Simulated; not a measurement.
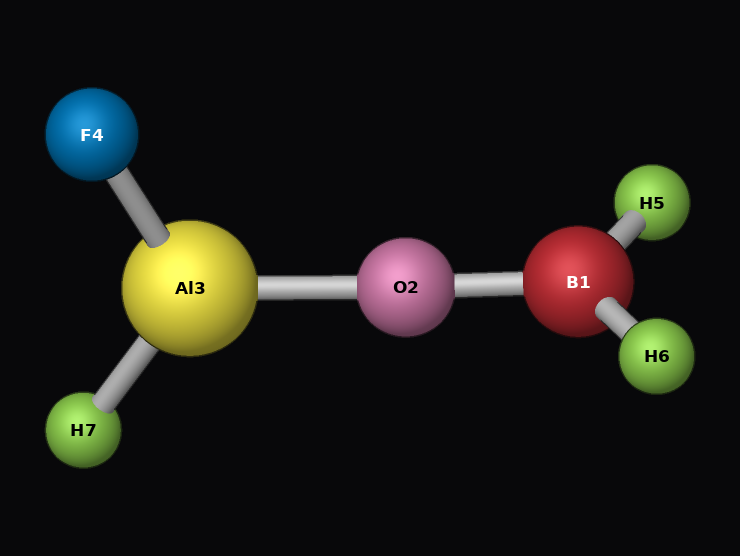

The questions are on Mulliken charges. Computed geometry: PBE0-D4/def2-TZVP optimisation. No frequency run is at hand to confirm it as a minimum. Method: RKS PBE0-D4/def2-TZVP.

Question: Which atom carries the highest charge (most positive or least negative)?

Answer: Al3 (0.54 e).

Question: And the lowest?

Answer: F4 (−0.34 e).

List the Mulliken charges.

```tsv
atom	value (e)
B1	0.13
O2	−0.25
Al3	0.54
F4	−0.34
H5	−0.01
H6	−0.01
H7	−0.06
```

Mulliken values depend strongly on the basis set and can even reverse the polarity of a bond.

The PBE0-D4/def2-TZVP relaxation behind this (7 atoms in its input) needed 59 s (wall time) on 2 threads of Arm Neoverse V1. The host was shared, so the time is rough. The program was a development build.
